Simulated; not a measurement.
## A low-energy model for RbCuF3 (cubic perovskite) (Pm-3m): bands, U and J

Aim: U, U′ and J for the Cu d shell of RbCuF3 (cubic perovskite) (Pm-3m).

Program: an electronic-structure code. Level of theory: non-magnetic LDA, then constrained RPA, plane waves, PAW. Results are calculated unless marked as measured.

The structure was built from a prototype and need not be the compound's stable phase.

## Step 1: Starting point

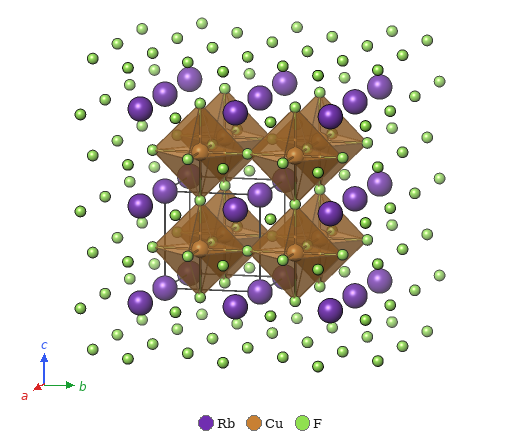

The cell as given, slightly off an axis (rubidium purple, copper orange, fluorine green). 2×2×2 cells are drawn. Some periodic images of atoms are drawn too.

The structure was relaxed with LDA. The structure type comes from a generator and need not be one that this composition takes. The structure was generated from a model, not taken from a measurement. The runs that relaxed it are not among those shown. The program's search for lower electronic states was switched off, so nothing shows that the state found is the lowest. The default PAW set here is soft_2. Its files were made with PBE.

## Step 2: LDA bands and orbital weights

This step: DFT, LDA, plane waves, PAW.

input.yaml

```yaml
crystal:
  lattice:
    - [0.0, -3.97978796, 0.0]
    - [0.0, 0.0, 3.97978796]
    - [-3.97978796, 0.0, 0.0]
  atoms:
    - { symbol: Rb, position: [0.0, 0.0, 0.0] }
    - { symbol: Cu, position: [0.5, 0.5, 0.5] }
    - { symbol: F, position: [0.5, 0.5, 0.0] }
    - { symbol: F, position: [0.5, 0.0, 0.5] }
    - { symbol: F, position: [0.0, 0.5, 0.5] }
kpoints:
  mp_grid: { grid: [6, 6, 6] }
  band_path:
    path:
      - [[0.0, 0.0, 0.0], [0.0, 0.5, 0.0], [0.5, 0.5, 0.0], [0.0, 0.0, 0.0], [0.5, 0.5, 0.5], [0.0, 0.5, 0.0]]
      - [[0.5, 0.5, 0.5], [0.5, 0.5, 0.0]]
    npoints: 10
hamiltonian:
  xc: lda
scf:
  occupations: { method: gaussian, width: 0.08 }
  n_extra_bands: 19
  max_iter: 150
  lower_state_search: "off"
output:
  eigenvalues: true
  forces: true
  stress: true
  fatbands: true
  write_density: true
  write_potential: true
  elf: true
  volumetric_format: npy
```

Run with:

```console
> dft run input.yaml --threads 4 --pin off --max-ram 9216MiB --backend cpu --events-out ev --progress --plain --runs-dir out
```

Numbers of over 12 decimals in the logs are rounded to 6 here.

The program printed:

```text
scf.n_extra_bands = 19 over 25 filled bands (N_el = 49.0): the run solves 44 bands
Engine: dft, aarch64-unknown-linux-gnu
Pseudopotentials: kind: paw
Pseudopotential: Rb, paw, valence charge 9, recommended cutoff 420 eV (normal), Rb.paw
Pseudopotential: Cu, paw, valence charge 19, recommended cutoff 420 eV (normal), Cu.paw
Pseudopotential: F, paw, valence charge 7, recommended cutoff 420 eV (normal), F.paw
Functional definition: SPW92
  exchange = slater_x
  correlation = pw_c
Crystal: 5 atoms, lattice volume = 63.035 Å³
Basis set: ecut = 420 eV, 1237 PW (Γ)
Bands: 44, of which v1, the nominal top of the filled ones, is band 25 counted from 1 (24 counted from 0)
Symmetry: 48 space group operations
Space group: Pm-3m (ITA 221), of the structure as read, at distance tolerance 4.0e-5 Å
k-points: 20 of 216
Non-local potential: Rb, projectors of the file, l = 0: 3, l = 1: 2, l = 2: 2
Non-local potential: Cu, projectors of the file, l = 0: 3, l = 1: 2, l = 2: 3, l = 3: 1
Non-local potential: F, projectors of the file, l = 0: 2, l = 1: 2, l = 2: 1
PAW form: soft (Blöchl's): semilocal exchange-correlation on the pseudo side does not see the compensation charge
PAW frozen core: Rb, regenerated for the run's functional, and the local potential with it (the file was generated under x = pbe(κ = 0.804, μ = 0.219515), c = pbe(β = 0.066725))
PAW frozen core: Cu, regenerated for the run's functional, and the local potential with it (the file was generated under x = pbe(κ = 0.804, μ = 0.219515), c = pbe(β = 0.066725))
PAW frozen core: F, regenerated for the run's functional, and the local potential with it (the file was generated under x = pbe(κ = 0.804, μ = 0.219515), c = pbe(β = 0.066725))
PAW one-centre angular grid: Rb, 110 points (default); XC on 64 Gauss nodes
PAW one-centre angular grid: Cu, 590 points (default); XC on 64 Gauss nodes
PAW one-centre angular grid: F, 110 points (default); XC on 64 Gauss nodes
Initial density: superposition of atomic densities (neutral atoms: chi_scale 0, normalization atom), corrected by the library's trained network
Initial wavefunctions: pseudopotential atomic-orbital guess
Functional: x = slater, c = lda
SCF iter   1: F=—  HF=-12110.007978 eV  |F-HF|=—  |Δ(HF+E_count)|=         —  Δρ=2.25e-2  dr2=2.09e-1  ethr=1.77e-3  ⟨swp⟩=6.1  Hψ=4146  notcnv=0  defer=161
preconditioner: auto → LDOS  [metal: Δε(μ)=0.010 eV  Ē_g=22.479 eV  σ=0.080 eV  W_gap=0.07  n_scr=18 (ndim 8)  ℏωp=29.9 eV  f_vac=0.030  D(μ)=4.02/eV (n_scr^D=32)  β→1.0]
SCF iter   2: F=—  HF=-12110.068699 eV  |F-HF|=—  |Δ(HF+E_count)|=   6.07e-2  Δρ=3.16e-2  dr2=3.19e-1  ethr=4.26e-4  ⟨swp⟩=2.0  Hψ=1663  notcnv=0  defer=255
SCF iter   3: F=—  HF=-12109.950969 eV  |F-HF|=—  |Δ(HF+E_count)|=   1.18e-1  Δρ=8.65e-3  dr2=2.37e-2  ethr=4.26e-4  ⟨swp⟩=2.2  Hψ=1292  notcnv=0  defer=253
SCF iter   4: F=—  HF=-12109.943373 eV  |F-HF|=—  |Δ(HF+E_count)|=   7.60e-3  Δρ=3.15e-3  dr2=4.35e-3  ethr=4.85e-5  ⟨swp⟩=2.0  Hψ=1166  notcnv=0  defer=247
SCF iter   5: F=—  HF=-12109.942925 eV  |F-HF|=—  |Δ(HF+E_count)|=   4.48e-4  Δρ=2.46e-3  dr2=2.66e-3  ethr=8.87e-6  ⟨swp⟩=1.0  Hψ=627  notcnv=0  defer=247
SCF iter   6: F=—  HF=-12109.942362 eV  |F-HF|=—  |Δ(HF+E_count)|=   5.63e-4  Δρ=4.90e-4  dr2=9.62e-5  ethr=5.44e-6  ⟨swp⟩=2.0  Hψ=736  notcnv=0  defer=247
SCF iter   7: F=—  HF=-12109.942339 eV  |F-HF|=—  |Δ(HF+E_count)|=   2.33e-5  Δρ=6.07e-5  dr2=5.29e-7  ethr=1.96e-7  ⟨swp⟩=2.4  Hψ=1099  notcnv=0  defer=247
SCF iter   8: F=-12109.942340 eV  HF=-12109.942340 eV  |F-HF|=3.29e-8  |Δ(HF+E_count)|=   6.96e-7  Δρ=1.62e-5  dr2=4.55e-8  ethr=2.04e-10  ⟨swp⟩=15.7  Hψ=6893  notcnv=0
SCF 1 converged in 8 iterations: F = -12109.942340 eV  dr2 = 4.55e-8
  greatest PAW one-centre occupation: 1.000 electrons in one spin orbital (limit 2), on the Cu atom at site 1 (counted from 0), in its partial waves of l = 0
NSCF: frozen V_eff on 62 k-points
SCF converged after 8 iterations
Free energy (F): -12109.942340 eV
Harris-Foulkes:  -12109.942340 eV  (|F-HF|=3.29e-8)
Internal energy: -12109.929413 eV  (E = F + TS)
E sigma→0 (E₀):  -12109.935876 eV
Entropy (-TS):   -0.012927 eV (-2.585 meV/atom)
Fermi energy:    7.255070 eV
--- Per-component energies (eV) ---
  E_band       = -609.940090
  E_kinetic    = 1107.260203
  E_local      = -7774.430247  (includes V_loc(G=0)·N_el)
  E_nonlocal   = 802.964303
  E_hartree    = 3250.722730
  E_xc         = -451.980191
  E_vxc        = -554.606255  (∫ρ·V_xc dr)
  E_paw        = -4679.388423  (= ΣΔE_a)
  E_vpaw       = -692.573555  (= ΣTr[D̂ρ^β])
  E_aug_tail   = 0.006539  (compensation charges beyond the density's cutoff)
  E_ewald      = -4366.145001
  E_core_change = 1.060674  (= ΣΔE_core)
  E_smearing   = -0.012927  (= −TS)
  E_closure    = 0.000000  (closes the sum)
  Σ components = -12109.942340   (vs F -12109.942340, Δ=0.00e0)
--- Forces (eV/Å), atoms counted from 1 ---
  atom   1  Rb    -0.00000000    -0.00000000    -0.00000000
  atom   2  Cu    -0.00000000     0.00000000     0.00000000
  atom   3  F     -0.00000000     0.00000000     0.00000000
  atom   4  F     -0.00000000     0.00000000    -0.00000000
  atom   5  F     -0.00000000     0.00000000    -0.00000000
  max |Σ_I F_I| component: 2.13e-28 eV/Å
--- Stress (GPa, compression-positive) ---
       -0.019092       0.000000      -0.000000
        0.000000      -0.019092       0.000000
       -0.000000       0.000000      -0.019092
  P = ⅓ Tr σ = -0.0191 GPa (-0.191 kbar)
--- Band table (eV; the first three rows and the last of 20) ---
  k-point 0: bands = [... 21 lower, 5.1697, 5.1697, 5.5430, 5.5430, 10.9454, 14.2928, 14.2928, 16.8042, ... 15 higher]
  k-point 1: bands = [... 21 lower, 5.3933, 5.3933, 5.5435, 5.9377, 11.5037, 14.5761, 14.7161, 16.9884, ... 15 higher]
  k-point 2: bands = [... 21 lower, 5.5444, 5.7255, 5.7255, 6.4274, 12.8484, 15.1848, 15.2343, 17.6368, ... 15 higher]
  k-point 19: bands = [... 21 lower, 6.1345, 6.1345, 7.8244, 7.8244, 14.5218, 14.5218, 14.5218, 17.4569, ... 15 higher]
```

Run time: 4 s. Hardware: 4 threads of Arm Neoverse V1, shared host; peak memory 0.39 GiB; 14 s of CPU time.

Numbers from this step:

| Quantity | Value |
| --- | --- |
| pressure | -0.01909 GPa |

Electronic bands along the path, in eV, zero at the Fermi level:

| point | band 22 | band 23 | band 24 | band 25 | band 26 |
| --- | --- | --- | --- | --- | --- |
| Γ | -2.09 | -2.09 | -1.71 | -1.71 | 3.69 |
| X | -1.71 | -1.39 | -1.39 | -0.65 | 6.79 |
| M | -1.41 | -1.31 | -1.21 | 0.57 | 7.49 |
| Γ | -2.09 | -2.09 | -1.71 | -1.71 | 3.69 |
| R | -1.12 | -1.12 | 0.57 | 0.57 | 7.27 |
| X | -1.71 | -1.39 | -1.39 | -0.65 | 6.79 |
| jump to R | -1.12 | -1.12 | 0.57 | 0.57 | 7.27 |
| M | -1.41 | -1.31 | -1.21 | 0.57 | 7.49 |

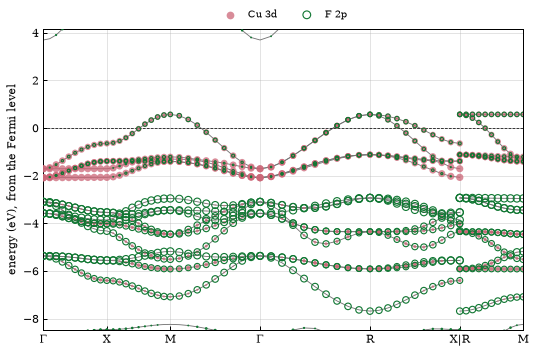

Electronic bands along the path; dots are coloured as in the legend, and their area grows with the weight.

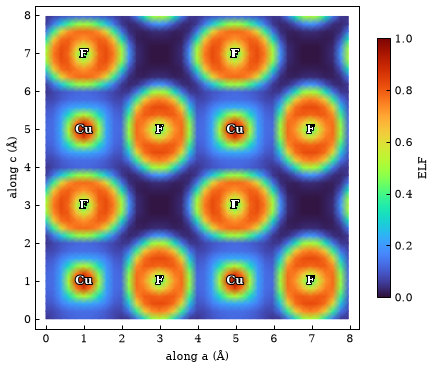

ELF in the ac plane at fractional y = 0.500, with atoms of Cu and F within 0.2 Å of it. It is the smooth field of the valence electrons, not physical close to the nuclei. The map starts off the cell's origin, so that atoms lie inside it.

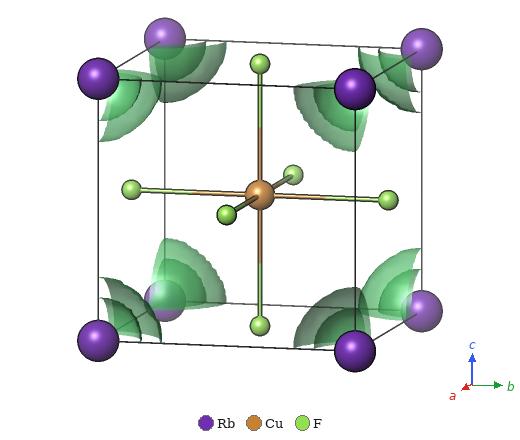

Surface of ELF = 0.85.

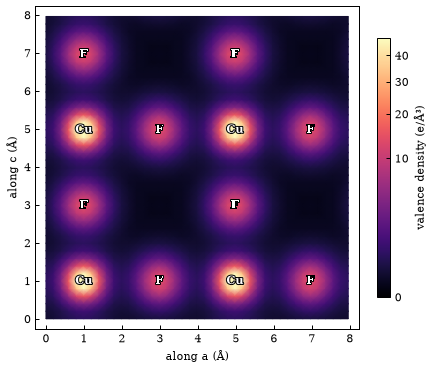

Valence density in the ac plane at fractional y = 0.500, with atoms of Cu and F within 0.2 Å of it. It is the smooth field of the valence electrons, not physical close to the nuclei. The map starts off the cell's origin, so that atoms lie inside it. The colour scale is stretched toward low values.

## Step 3: Constrained RPA: Cu d, bands v5 to v1, 4×4×4 mesh, medium accuracy

Constrained RPA screens the interaction with every transition except those inside the target bands, which a later many-body model would treat itself.

This step: constrained RPA on LDA, plane waves, PAW.

input.yaml, the sections that differ from step 2:

```yaml
kpoints:
  mp_grid: { grid: [6, 6, 6] }
output:
  crpa:
    kmesh: [4, 4, 4]
    target_bands: [v5, v1]
    projections: [{ species: Cu, l: d, shell: 3 }]
  local_orbitals:
    kmesh: [8, 8, 8]
    orbitals: [{ species: Cu, l: d, shell: 3 }]
    window: { bands: [v5, v1] }
    seedname: lo
# crystal, hamiltonian, scf: as in step 2
```

The program printed:

```text
[...]
Crystal: 5 atoms, lattice volume = 63.035 Å³
Basis set: ecut = 420 eV, 1237 PW (Γ)
Bands: 44, of which v1, the nominal top of the filled ones, is band 25 counted from 1 (24 counted from 0)
Symmetry: 48 space group operations
[...]
k-points: 20 of 216
[...]
SCF iter   1: F=—  HF=-12110.007980 eV  |F-HF|=—  |Δ(HF+E_count)|=         —  Δρ=2.25e-2  dr2=2.09e-1  ethr=1.77e-3  ⟨swp⟩=6.1  Hψ=4146  notcnv=0  defer=161
[...]
SCF iter   8: F=-12109.942340 eV  HF=-12109.942340 eV  |F-HF|=3.27e-8  |Δ(HF+E_count)|=   6.97e-7  Δρ=1.62e-5  dr2=4.55e-8  ethr=2.04e-10  ⟨swp⟩=10.2  Hψ=4338  notcnv=0
SCF 1 converged in 8 iterations: F = -12109.942340 eV  dr2 = 4.55e-8
[...]
NSCF: frozen V_eff on 38 k-points
[...]
cRPA screening: q 1/64
cRPA screening: q 2/64
cRPA screening: q 8/64 (q-point 3)
cRPA screening: q 11/64 (q-point 6)
cRPA screening: q 23/64 (q-point 7)
cRPA screening: q 35/64 (q-point 11)
cRPA screening: q 38/64 (q-point 22)
cRPA screening: q 46/64 (q-point 23)
cRPA screening: q 58/64 (q-point 27)
cRPA screening: q 64/64 (q-point 43)
SCF converged after 8 iterations
Free energy (F): -12109.942340 eV
[...]
Internal energy: -12109.929413 eV  (E = F + TS)
E sigma→0 (E₀):  -12109.935876 eV
Entropy (-TS):   -0.012927 eV (-2.585 meV/atom)
Fermi energy:    7.255071 eV
[...]
--- Band table (eV; the first three rows and the last of 20) ---
  k-point 0: bands = [... 21 lower, 5.1697, 5.1697, 5.5430, 5.5430, 10.9454, 14.2928, 14.2928, 16.8042, ... 15 higher]
  k-point 1: bands = [... 21 lower, 5.3933, 5.3933, 5.5435, 5.9377, 11.5037, 14.5761, 14.7161, 16.9884, ... 15 higher]
  k-point 2: bands = [... 21 lower, 5.5444, 5.7255, 5.7255, 6.4274, 12.8484, 15.1848, 15.2343, 17.6368, ... 15 higher]
  k-point 19: bands = [... 21 lower, 6.1345, 6.1345, 7.8244, 7.8244, 14.5218, 14.5218, 14.5218, 17.4569, ... 15 higher]
--- cRPA (band scheme, projected local orbitals): target bands 21..25 (1-based), 5 Wannier function(s), 4×4×4 mesh, 50 bands' worth read of 55 solved, ecut_chi 136.0 eV, v(q+G=0) probe_charge, pair densities all_electron ---
  bands read: the sum over 50 bands ends inside a degenerate multiplet in 1 slot, whose members it reads at an even weight; the widest, k=42: bands 49 to 51 (counted from 1) at 2/3 each
  χ-basis size per q: N_G = 208..251
  window electrons = 9.0000, filled by tetrahedron_uncorrected; constrained ε̄⁻¹(q = 0, 0) head = 0.403396; min gauge Gram eig = 0.6104
  Kanamori averages over each shell's own Wannier functions (sites counted from 0, functions from 1):
    Site 1, 3D, 5 of 5 d orbitals (Wannier functions 1, 2, 3, 4, 5; wannier90's mr 1, 2, 3, 4, 5):
      screened: U = 7.9847 eV, U' = 6.7458 eV, J = 0.6053 eV
      screened d-shell averages: U_bar = F0 = 6.9936 eV, J_bar = 0.8531 eV
      screened, to within: U = 2.2e-2 eV, U' = 2.2e-2 eV, J = 9.4e-4 eV
      screened d-shell averages, to within: U_bar = 2.0e-2 eV, J_bar = 1.4e-3 eV
      bare: V = 22.2760 eV, V' = 20.7482 eV, J = 0.7293 eV
      bare d-shell averages: V_bar = F0 = 21.0537 eV, J_bar = 1.0348 eV
  Hermiticity witness max|P − P†| over intra, direct and exchange elements: 1.42e-14 eV (screened), 3.55e-15 eV (bare)
  Reality witness max|Im| over intra, direct and exchange elements: 4.31e-19 eV (screened), 3.76e-19 eV (bare)
```

Run time: 78 s. Hardware: 4 threads; peak memory 0.58 GiB.

Numbers from this step:

| Item | Value |
| --- | --- |
| U | 7.985 eV |
| U prime (inter-orbital) | 6.746 eV |
| J | 0.6053 eV |
| bare V | 22.28 eV |
| bare J | 0.7293 eV |
| stated bound on U | 0.02131 eV |
| U over bare V | 0.3584 |
| electrons in the window | 9.000 |
| head of the constrained inverse dielectric matrix | 0.4034 |
| least eigenvalue of the projection's overlap | 0.6104 |
| target functions | 5 |
| bands in the sums | 50 |
| r.m.s. miss of the model bands | 5.36e-4 eV |
| width of the target bands | 2.655 eV |
| weight of the projected orbitals in the window | 0.8046 |

On the Cu d shell, screening brings the on-site interaction from 22.3 eV down to U = 7.98 eV.

Kanamori averages over each shell's functions. Crpa shells, by row:

| site | element | shell | orbitals | U (eV) | U' (eV) | J (eV) | bare V (eV) | bare V' (eV) | bare J (eV) | bound on U (eV) |
| --- | --- | --- | --- | --- | --- | --- | --- | --- | --- | --- |
| 2 | Cu | 3D | 5 | 7.985 | 6.746 | 0.6053 | 22.28 | 20.75 | 0.7293 | 0.02131 |

Density-density elements U_iijj, eV. U matrix, by row:

| orbital | Cu2 dz2 | Cu2 dxz | Cu2 dyz | Cu2 dx2-y2 | Cu2 dxy |
| --- | --- | --- | --- | --- | --- |
| Cu2 dz2 | 7.773 | 6.973 | 6.973 | 6.312 | 6.451 |
| Cu2 dxz | 6.973 | 8.126 | 6.784 | 6.625 | 6.784 |
| Cu2 dyz | 6.973 | 6.784 | 8.126 | 6.625 | 6.784 |
| Cu2 dx2-y2 | 6.312 | 6.625 | 6.625 | 7.773 | 7.147 |
| Cu2 dxy | 6.451 | 6.784 | 6.784 | 7.147 | 8.126 |

Exchange elements U_ijji, eV. J matrix, by row:

| orbital | Cu2 dz2 | Cu2 dxz | Cu2 dyz | Cu2 dx2-y2 | Cu2 dxy |
| --- | --- | --- | --- | --- | --- |
| Cu2 dz2 | - | 0.477 | 0.477 | 0.731 | 0.719 |
| Cu2 dxz | 0.477 | - | 0.658 | 0.639 | 0.658 |
| Cu2 dyz | 0.477 | 0.658 | - | 0.639 | 0.658 |
| Cu2 dx2-y2 | 0.731 | 0.639 | 0.639 | - | 0.397 |
| Cu2 dxy | 0.719 | 0.658 | 0.658 | 0.397 | - |

Projected local orbitals of the target window. The electronic bands at the labelled points (eV, zero at the Fermi level; # counts the bands kept):

| point | #2 | #3 | #4 | #5 |
| --- | --- | --- | --- | --- |
| Γ | -2.09 | -2.09 | -1.71 | -1.71 |
| X | -1.71 | -1.39 | -1.39 | -0.65 |
| M | -1.41 | -1.31 | -1.21 | 0.57 |
| Γ | -2.09 | -2.09 | -1.71 | -1.71 |
| R | -1.12 | -1.12 | 0.57 | 0.57 |
| X | -1.71 | -1.39 | -1.39 | -0.65 |
| jump to R | -1.12 | -1.12 | 0.57 | 0.57 |
| M | -1.41 | -1.31 | -1.21 | 0.57 |

The same for Kohn-Sham, solved directly:

| point | #2 | #3 | #4 | #5 |
| --- | --- | --- | --- | --- |
| Γ | -2.09 | -2.09 | -1.71 | -1.71 |
| X | -1.71 | -1.39 | -1.39 | -0.65 |
| M | -1.41 | -1.31 | -1.21 | 0.57 |
| Γ | -2.09 | -2.09 | -1.71 | -1.71 |
| R | -1.12 | -1.12 | 0.57 | 0.57 |
| X | -1.71 | -1.39 | -1.39 | -0.65 |
| R | -1.12 | -1.12 | 0.57 | 0.57 |
| M | -1.41 | -1.31 | -1.21 | 0.57 |

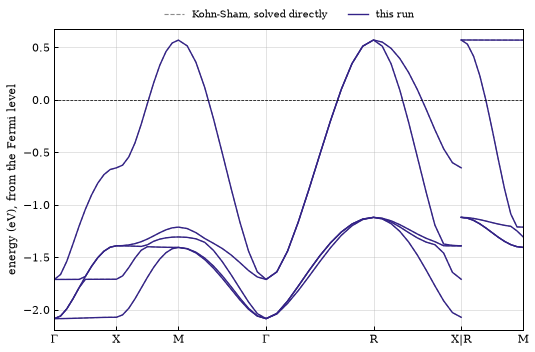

Electronic bands along the path; dashed: Kohn-Sham, solved directly.

Onsite levels, by row:

| orbital | level less Fermi level (eV) |
| --- | --- |
| Cu2 dz2 | -0.6259 |
| Cu2 dxz | -1.5 |
| Cu2 dyz | -1.5 |
| Cu2 dx2-y2 | -0.6259 |
| Cu2 dxy | -1.5 |

Largest distinct elements between sites. Hoppings, by row:

| from | to | cell | distance (Å) | t (eV) |
| --- | --- | --- | --- | --- |
| Cu2 dz2 | Cu2 dz2 | 0 -1 0 | 3.98 | -0.3734 |
| Cu2 dx2-y2 | Cu2 dx2-y2 | 1 0 0 | 3.98 | -0.28 |
| Cu2 dx2-y2 | Cu2 dz2 | -1 0 0 | 3.98 | -0.1617 |
| Cu2 dxy | Cu2 dxy | 0 0 -1 | 3.98 | -0.1053 |
| Cu2 dz2 | Cu2 dz2 | 0 0 1 | 3.98 | -0.0934 |
| Cu2 dx2-y2 | Cu2 dx2-y2 | -1 0 -1 | 5.628 | 0.0387 |
| Cu2 dz2 | Cu2 dz2 | 0 2 0 | 7.96 | -0.0328 |
| Cu2 dyz | Cu2 dyz | 1 -1 0 | 5.628 | -0.0272 |
| Cu2 dz2 | Cu2 dz2 | 0 1 -1 | 5.628 | 0.0257 |
| Cu2 dx2-y2 | Cu2 dx2-y2 | 2 0 0 | 7.96 | -0.0246 |
| Cu2 dz2 | Cu2 dx2-y2 | 0 -1 -1 | 5.628 | -0.0225 |
| Cu2 dxy | Cu2 dz2 | 1 0 1 | 5.628 | -0.0145 |

(Part 1 of 2 ends here.)

[Paths, hosts, dates, memory and timing lines, banners, echoed tables and standing remarks are left out of the program output.]

[Logs are printed without paths, hosts, clocks, repeated set-up lines and the standing remarks that a program may print on its own settings, such as how far it seeks lower states.]

[Runs of the session that timed out or met a known fault of the program may be left out.]

[Hosts, paths, dates, database ids (printed as entryN), source tags and the programs' standing remarks are cut or masked in the printed files.]
